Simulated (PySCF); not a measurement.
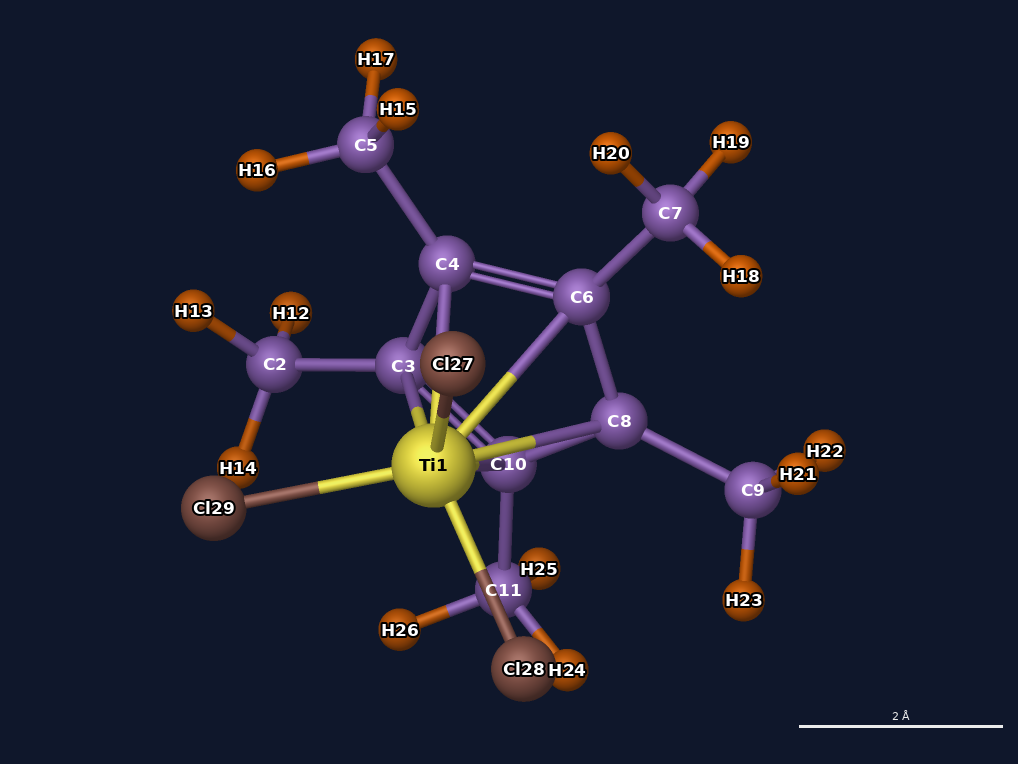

The species is neutral and a spin singlet. Computed geometry: PBE0-D3(BJ)/def2-SVP optimisation. No frequency run is at hand to confirm it as a minimum.

Q: What is the geometry at C9?

A: C9 has 4 neighbours (C8 at 1.49, H21 at 1.10, H22 at 1.10, H23 at 1.10 Å); the arrangement is tetrahedral.

Q: How are the neighbours of atom 5 arranged?

A: C5 has 4 neighbours (C4 at 1.49, H15 at 1.10, H16 at 1.10, H17 at 1.10 Å); the arrangement is tetrahedral.

Q: What is the geometry at C2?

A: C2 has 4 neighbours (C3 at 1.49, H12 at 1.10, H13 at 1.10, H14 at 1.10 Å); the arrangement is tetrahedral.

Q: How are the neighbours of atom 11 arranged?

A: C11 has 4 neighbours (C10 at 1.49, H24 at 1.10, H25 at 1.10, H26 at 1.10 Å); the arrangement is tetrahedral.

Q: What is the dihedral angle C9–C8–C10–C11?

A: 2° in size, that is syn (eclipsed).

Cost: the PBE0-D3(BJ)/def2-SVP geometry optimisation behind this (29 atoms in its input) took 12 min on 2 threads of Intel Xeon 6975P-C, with a peak memory of 2.9 GiB. The host was shared with other jobs.
